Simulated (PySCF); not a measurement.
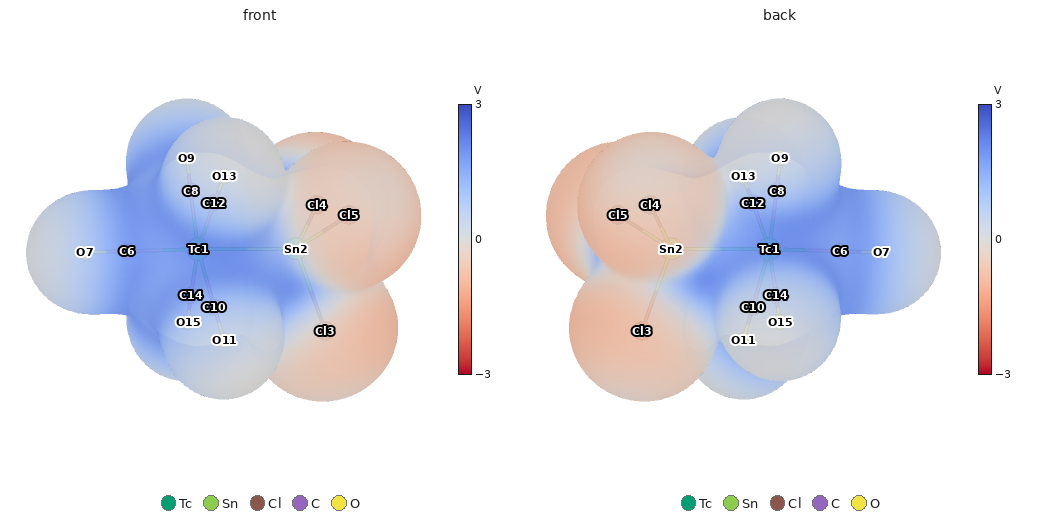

The picture shows: C5Cl3O5SnTc. The electrostatic potential painted on the density surface at 0.002 e/bohr³, seen from the front and from behind; red is negative and blue positive.

Geometry: PBE0-D3(BJ)/def2-SVP; core potentials replace the inner electrons of Tc and Sn.

Method: PySCF 2.14.0, B3LYP/def2-SVPD, SCF density, gas phase, scalar-relativistic core potentials on the heavy atoms.

```tsv
atom	x (Å)	y (Å)	z (Å)
Tc	-0.0529	0.0740	-0.6543
Sn	0.1984	-0.1993	2.0159
Cl	-1.3422	-1.7848	2.8425
Cl	2.3108	-0.9369	2.7559
Cl	-0.1945	1.7459	3.2839
C	-0.2624	0.2341	-2.5898
O	-0.3852	0.3242	-3.7192
C	1.9387	0.0858	-0.7420
O	3.0737	0.0913	-0.7771
C	-2.0185	0.0360	-0.3193
O	-3.1353	0.0136	-0.1148
C	-0.0464	2.0466	-0.3648
O	-0.0419	3.1679	-0.1860
C	-0.0404	-1.9194	-0.6914
O	-0.0345	-3.0551	-0.6954
```

**Describe the electrostatic potential map.**

The most negative region (about −0.8 V) lies over Cl3, Cl4 and Cl5, the most positive (about +2.0 V) over the C and Sn atoms.

Run time: the TDDFT B3LYP/def2-SVPD run behind this (15 atoms in its input) needed 8.9 min of wall time on 2 threads of AMD EPYC 9R45, with a peak memory of 3.3 GiB. The host was shared with other jobs.
